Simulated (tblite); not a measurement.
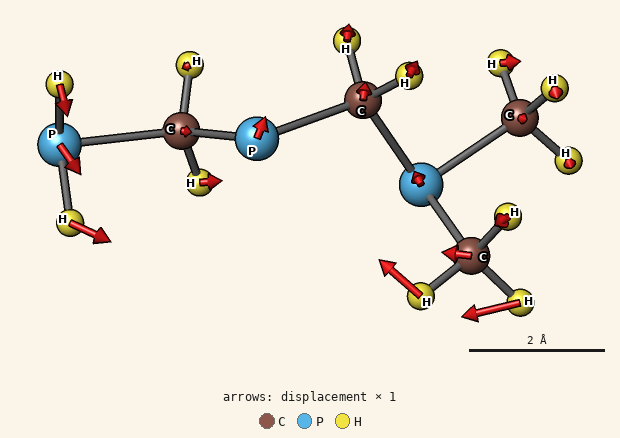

A relaxation of C₄H₁₂P₃ (charge −1). The starting structure is drawn; red arrows show the displacements, at their true length. The two geometries are superimposed by the best rigid fit.

A ball-and-stick model, seen at a tilt.

Method: GFN2-xTB geometry optimisation, gas phase in tblite. 

Q: Atoms of which element are displaced furthest, and by how much?

A: Hydrogen: up to 0.91 Å, against 0.57 Å for phosphorus.

Q: What did the optimiser do to the structure, and how much energy did it gain?

A: The atom that moves furthest after the best rigid fit is an H atom (0.91 Å). By element the largest moves are H 0.91 Å, P 0.57 Å, C 0.47 Å. Some distances before and after: C–P 1.867 → 1.827 Å, C–P 1.893 → 1.859 Å, H–P 1.424 → 1.391 Å, C–P 1.832 → 1.863 Å. Bond angles that change, for instance: P–C–H 111.8° → 104.9°, H–P–H 95.0° → 90.4°, H–C–H 105.5° → 108.5°. Groups turn about C–P by about 20°. The energy falls by 4.21 kcal/mol in 113 geometry steps.

The GFN2-xTB geometry optimisation behind this (19 atoms in its input) took 0.98 s of wall time on one thread of Arm Neoverse V1, with a peak memory of 0.18 GiB. The host was shared, so the time is rough.
